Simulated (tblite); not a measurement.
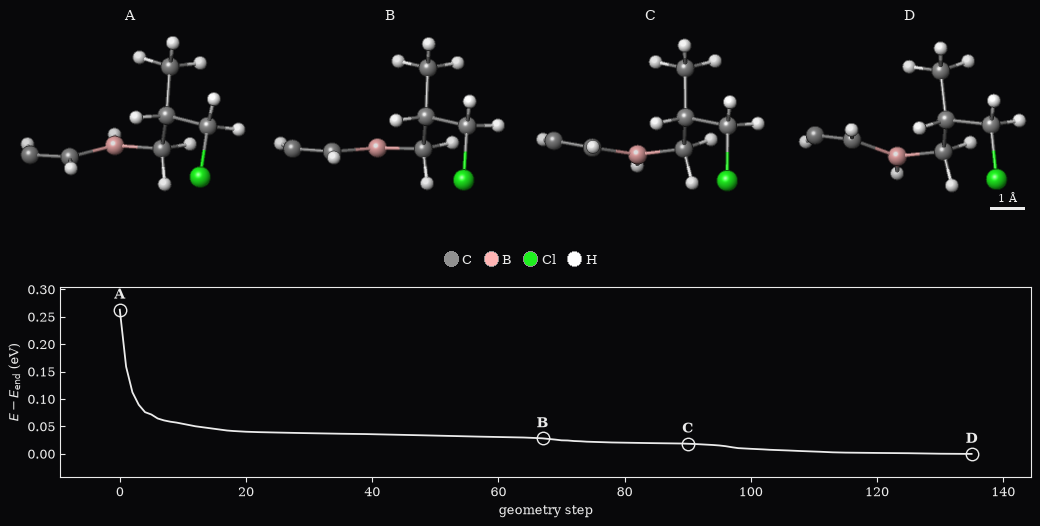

Frames of a relaxation of C₆H₁₁BCl (multiplicity 2), marked on the history of the run. A ball-and-stick model, seen at a tilt.

Method: GFN2-xTB geometry optimisation, gas phase (tblite 0.8.0). 

Q: What happens along the run?

A: The largest moves after the best rigid fit, 1.16 Å, are those of H atoms. Largest moves by element: H 1.16 Å, C 0.62 Å, Cl 0.56 Å, B 0.33 Å. Among the contacts that change: C–C 1.340 → 1.304 Å, C–H 1.123 → 1.094 Å, B–C 1.601 → 1.574 Å, C–H 1.085 → 1.070 Å. Among the angles between lasting bonds that change: C–C–H 121.7° → 134.8°, B–C–C 114.1° → 118.9°, C–C–B 121.3° → 123.8°. Among other motions, groups turn about B–C by about 50°. Over 135 geometry steps the energy falls by 0.263 eV. From step 0 to 67: an H atom moves most (0.36 Å), energy −0.235 eV. From step 67 to 90: an H atom moves most (0.58 Å), energy −0.010 eV. From step 90 to 135: an H atom moves most (0.52 Å), energy −0.019 eV.

```tsv
step	E − E(0), eV
0	0.0000
1	-0.1040
2	-0.1506
3	-0.1734
4	-0.1869
5	-0.1912
6	-0.1984
7	-0.2020
8	-0.2043
9	-0.2060
10	-0.2082
17	-0.2204
23	-0.2236
30	-0.2253
36	-0.2264
43	-0.2280
49	-0.2294
56	-0.2314
63	-0.2328
69	-0.2370
76	-0.2416
82	-0.2430
89	-0.2441
96	-0.2490
102	-0.2549
109	-0.2583
115	-0.2607
122	-0.2615
128	-0.2625
135	-0.2631
```

Timing: the GFN2-xTB geometry optimisation behind this (19 atoms in its input) took 1.1 s of wall time on one thread of Arm Neoverse V1, with a peak memory of 0.18 GiB. The host was shared, so the time is rough.
